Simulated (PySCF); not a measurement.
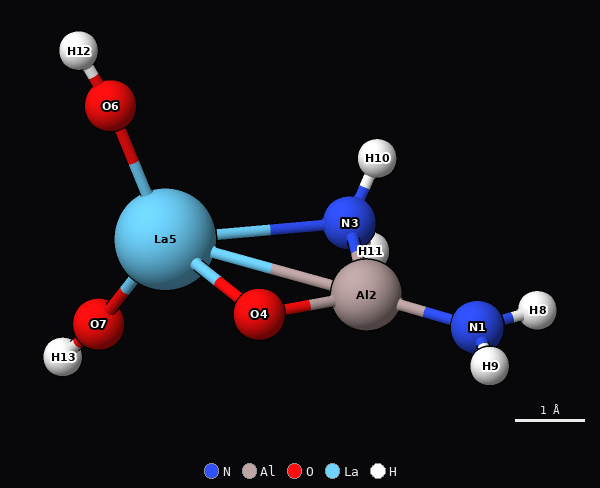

Figure 1. The structure (ball-and-stick view, seen at a tilt; atoms are numbered from 1 in the order of the input). Sticks mark near contacts.

Run report: AlLaN$_{2}$H$_{6}$O$_{3}$, reaction-energy calculation

System: AlLaN$_{2}$H$_{6}$O$_{3}$.
Method: HSE06-D3(BJ)/6-31+G* La:def2-SVP reaction energy of separated species, gas phase (PySCF 2.14.0).

The geometry comes from this level: PBE0-D3(BJ)/def2-SVP.

The input
```
{"job": {"kind": "react", "xc": "HSE06", "basis": {"default": "6-31+G*", "La": "def2-SVP"}, "disp": "d3bj"}, "charge": 0, "multiplicity": 1}
-1 AlH5N2O charge 0 multiplicity 1
N     -0.200510     1.141290     1.260830
Al    -0.189060    -0.172600     0.078140
N      0.944210    -0.166350    -1.286300
O     -1.311890    -1.430990     0.333330
H      0.368500     1.977670     1.233400
H     -0.830340     1.174820     2.053230
H      0.972590    -0.847110    -2.035230
H      1.625540     0.561870    -1.464700
H     -1.379710    -2.238350    -0.174500

-1 H3LaO3 charge 0 multiplicity 1
O      1.200390    -1.345670     1.132200
La    -0.150960     0.236390     0.479660
O      0.776480     1.914780    -0.564010
O     -2.046220    -0.455340    -0.347320
H      1.783940    -2.090090     1.277100
H      1.238320     2.522240    -1.142450
H     -2.802010    -0.782340    -0.835210

+1 AlH6LaN2O3 charge 0 multiplicity 1
N      0.695510     2.996830    -0.936380
Al     0.171650     1.444080    -0.282520
N      0.884090    -0.178340    -0.913830
O     -0.922340     0.977720     0.900150
La    -0.807980    -1.316540     0.934880
O     -2.436190    -2.378800    -0.090310
O      0.400390    -2.224440     2.530820
H      1.384610     3.127700    -1.667050
H      0.338030     3.893730    -0.627390
H      0.726660    -0.400950    -1.897840
H      1.883210    -0.327590    -0.763650
H     -3.152060    -2.916720    -0.428170
H      0.834440    -2.696740     3.241190

+1 H2O charge 0 multiplicity 1
O     -0.003440     0.398790     0.001430
H     -0.752410    -0.205970     0.016440
H      0.755890    -0.192780    -0.017920
```

The first line tells a small driver script what to run in PySCF; the rest is the geometry in Å.

Run as:
```bash
OMP_NUM_THREADS=1 python <driver script> task.json out
```

Output
```
species 1 (AlH5N2O)
coarse grid: 7936 points
cycle   1  E = -429.8375400108  dE =  2.702e-01  |g| = 9.560e-01  |ddm| = 2.770e+00
cycle   2  E = -429.4516568586  dE =  3.859e-01  |g| = 1.635e+00  |ddm| = 3.251e+00
cycle   3  E = -430.0216078554  dE = -5.700e-01  |g| = 1.426e-01  |ddm| = 2.486e+00
cycle   4  E = -430.0245070472  dE = -2.899e-03  |g| = 8.025e-02  |ddm| = 1.615e-01
cycle   5  E = -430.0259062023  dE = -1.399e-03  |g| = 7.008e-03  |ddm| = 6.458e-02
cycle   6  E = -430.0259180234  dE = -1.182e-05  |g| = 1.378e-03  |ddm| = 1.321e-02
cycle   7  E = -430.0259180568  dE = -3.341e-08  |g| = 7.236e-04  |ddm| = 2.017e-03
final grid: 71944 points
cycle   8  E = -429.9817068564  dE = -1.184e-05  |g| = 7.416e-03  |ddm| = 2.056e-02
cycle   9  E = -429.9816879270  dE =  1.893e-05  |g| = 1.184e-02  |ddm| = 1.453e-02
cycle  10  E = -429.9817195846  dE = -3.166e-05  |g| = 2.744e-04  |ddm| = 8.562e-03
cycle  11  E = -429.9817196173  dE = -3.264e-08  |g| = 2.266e-04  |ddm| = 4.315e-04
cycle  12  E = -429.9817196106  dE =  6.650e-09  |g| = 2.105e-05  |ddm| = 2.061e-04
cycle  13  E = -429.9817196107  dE = -9.084e-11  |g| = 8.315e-06  |ddm| = 3.686e-05
converged SCF energy = -429.9817196107

species 2 (H3LaO3)
coarse grid: 32016 points
cycle   1  E = -258.5400671232  dE = -2.915e+00  |g| = 1.455e+00  |ddm| = 1.085e+01
cycle   2  E = -257.3864544562  dE =  1.154e+00  |g| = 2.746e+00  |ddm| = 3.448e+00
cycle   3  E = -258.9724426400  dE = -1.586e+00  |g| = 3.535e-01  |ddm| = 2.131e+00
cycle   4  E = -259.0036197115  dE = -3.118e-02  |g| = 6.370e-02  |ddm| = 4.712e-01
cycle   5  E = -259.0048466871  dE = -1.227e-03  |g| = 4.951e-03  |ddm| = 1.046e-01
cycle   6  E = -259.0048511220  dE = -4.435e-06  |g| = 2.816e-03  |ddm| = 8.800e-03
final grid: 65696 points
cycle   7  E = -259.0048627522  dE =  3.344e-06  |g| = 5.192e-03  |ddm| = 6.739e-03
cycle   8  E = -259.0048451427  dE =  1.761e-05  |g| = 1.068e-02  |ddm| = 1.030e-02
cycle   9  E = -259.0048683078  dE = -2.317e-05  |g| = 4.611e-04  |ddm| = 6.779e-03
cycle  10  E = -259.0048683412  dE = -3.340e-08  |g| = 7.110e-05  |ddm| = 6.565e-04
cycle  11  E = -259.0048683423  dE = -1.044e-09  |g| = 3.908e-06  |ddm| = 4.827e-05
cycle  12  E = -259.0048683423  dE = -3.752e-12  |g| = 1.302e-06  |ddm| = 5.993e-06
converged SCF energy = -259.0048683423

species 3 (AlH6LaN2O3)
coarse grid: 56024 points
cycle   1  E = -612.0232136915  dE = -2.522e+00  |g| = 1.627e+00  |ddm| = 1.139e+01
cycle   2  E = -607.6439554782  dE =  4.379e+00  |g| = 3.972e+00  |ddm| = 1.588e+01
cycle   3  E = -612.4482123379  dE = -4.804e+00  |g| = 9.379e-01  |ddm| = 1.532e+01
cycle   4  E = -612.6391481080  dE = -1.909e-01  |g| = 2.831e-01  |ddm| = 1.060e+00
cycle   5  E = -612.6510817525  dE = -1.193e-02  |g| = 1.479e-01  |ddm| = 3.694e-01
cycle   6  E = -612.6559839536  dE = -4.902e-03  |g| = 3.830e-02  |ddm| = 2.150e-01
cycle   7  E = -612.6562587833  dE = -2.748e-04  |g| = 1.573e-02  |ddm| = 5.766e-02
cycle   8  E = -612.6563172993  dE = -5.852e-05  |g| = 2.440e-03  |ddm| = 1.911e-02
cycle   9  E = -612.6563185372  dE = -1.238e-06  |g| = 8.054e-04  |ddm| = 3.394e-03
final grid: 115680 points
cycle  10  E = -612.6562489096  dE =  3.692e-07  |g| = 1.816e-03  |ddm| = 4.853e-03
cycle  11  E = -612.6562473818  dE =  1.528e-06  |g| = 3.308e-03  |ddm| = 4.757e-03
cycle  12  E = -612.6562496319  dE = -2.250e-06  |g| = 3.586e-04  |ddm| = 3.174e-03
cycle  13  E = -612.6562496594  dE = -2.751e-08  |g| = 3.672e-05  |ddm| = 3.404e-04
cycle  14  E = -612.6562496597  dE = -2.894e-10  |g| = 1.402e-05  |ddm| = 7.007e-05
converged SCF energy = -612.6562496597

species 4 (H2O)
coarse grid: 2328 points
cycle   1  E = -76.2798302704  dE =  1.183e-02  |g| = 6.216e-01  |ddm| = 1.158e+00
cycle   2  E = -76.1580702245  dE =  1.218e-01  |g| = 1.003e+00  |ddm| = 9.836e-01
cycle   3  E = -76.3544055484  dE = -1.963e-01  |g| = 3.507e-02  |ddm| = 6.234e-01
cycle   4  E = -76.3546569390  dE = -2.514e-04  |g| = 3.989e-03  |ddm| = 2.233e-02
cycle   5  E = -76.3546600437  dE = -3.105e-06  |g| = 3.859e-04  |ddm| = 3.174e-03
final grid: 21952 points
cycle   6  E = -76.3425207361  dE = -6.087e-06  |g| = 2.524e-03  |ddm| = 5.165e-03
cycle   7  E = -76.3425192192  dE =  1.517e-06  |g| = 3.931e-03  |ddm| = 3.809e-03
cycle   8  E = -76.3425219738  dE = -2.755e-06  |g| = 4.652e-05  |ddm| = 2.202e-03
cycle   9  E = -76.3425219743  dE = -4.591e-10  |g| = 1.309e-05  |ddm| = 3.994e-05
converged SCF energy = -76.3425219743

Reaction energy = -9.205 kcal/mol
```

Summary

- outcome: converged
- hardware: 1 CPU thread, shared host
- wall time: 57 s
- peak memory: 0.63 GiB

Hardware: one thread of Arm Neoverse N1. The machine was shared with other jobs.
